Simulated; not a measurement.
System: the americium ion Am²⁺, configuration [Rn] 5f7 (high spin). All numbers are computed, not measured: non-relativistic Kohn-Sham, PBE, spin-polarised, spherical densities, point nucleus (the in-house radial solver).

```
Z 95
configuration [Rn] 5f7
relativity non-relativistic
functional pbe,pbe
spin polarised
nucleus point
```

Wanted: the radial spin density.

The curve integrates to 7 unpaired electrons, held by 5f (+7). Its largest value, 7.00 electrons/bohr, lies near r = 0.92 bohr. Regions of the opposite sign are negligible. At the nucleus the spin density is −0.121 bohr⁻³.

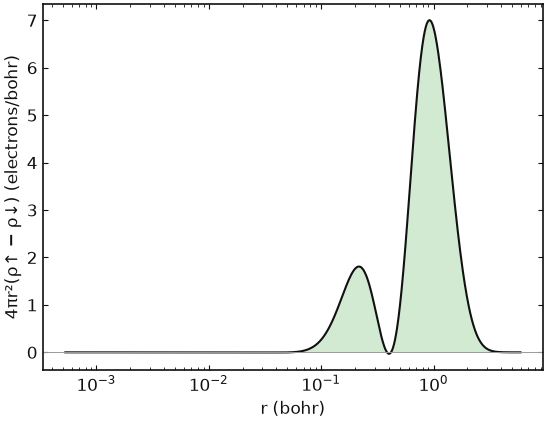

Cost: the run behind this took 0.24 s (wall time) on one thread (processor not recorded).
